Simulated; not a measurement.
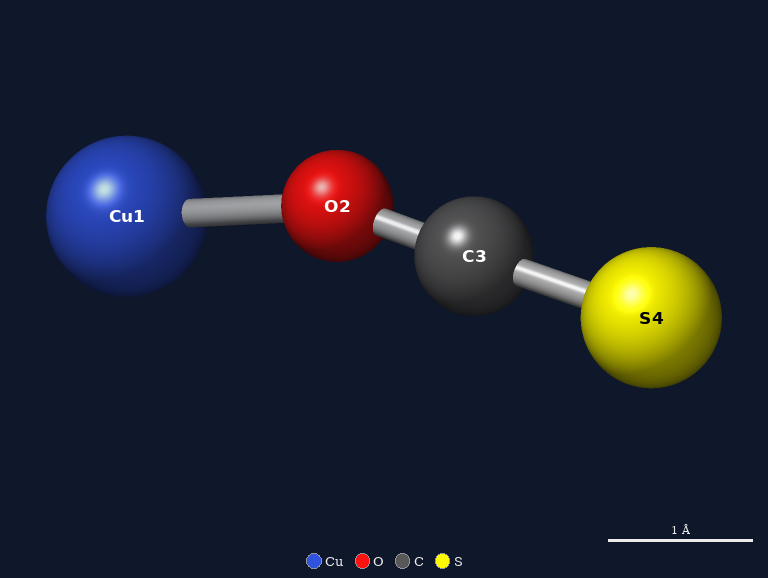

The picture comes from a calculation with the program.

The view is orthographic, and the bar gives the scale. State: charge +1, singlet. Geometry: a pair of rigid molecules at a changed separation. Other spin states may lie lower.

Reconstruct the coordinates (Å) as seen: x to the right, y up, z towards the viewer, origin at the mean of the atomic positions.

```xyz
4
CCuOS
Cu  -1.89   0.23  -1.32
O   -0.42   0.30  -0.22
C    0.54  -0.05   0.38
S    1.77  -0.48   1.16
```

The PBE-D4/def2-TZVPPD run behind this (4 atoms in its input) took 0.9 s (wall time) on 4 threads of Intel Xeon 6975P-C. The host was shared, so the time is rough. The program was a development build.
